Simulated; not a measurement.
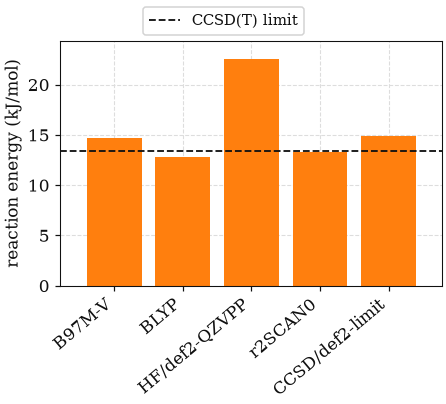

Electronic reaction energy of B₂NH₅ (BNB) + HBr (Br) → BH₂Br (BBr) + BNH₄ (BN) (SMILES in brackets) at several levels (functionals in def2-TZVPP unless a basis is named), isolated molecules at PBE0-D4 triple-zeta geometries, minima by their frequencies, no zero-point or thermal terms. The line is frozen-core CCSD(T) at the basis limit (MP2 extrapolated from triple and quadruple zeta, plus CCSD(T) less MP2 in a smaller set). No dispersion term is added to BLYP and r2SCAN0.

Question: What range do the values span, the line included?

Answer: From 12.8 kJ/mol (BLYP) to 22.5 kJ/mol (HF/def2-QZVPP).

Question: Give the values.

Answer:
| level | kJ/mol | less CCSD(T) limit |
| --- | --- | --- |
| B97M-V | 14.6 | 1.2 |
| BLYP | 12.8 | −0.6 |
| HF/def2-QZVPP | 22.5 | 9.2 |
| r2SCAN0 | 13.3 | −0.1 |
| CCSD/def2-limit | 14.9 | 1.5 |
| CCSD(T) limit | 13.4 | 0.0 |

Caveats: no scalar relativity up to krypton; outer-core shells are correlated without core-valence functions, which makes the correlated values less sure.
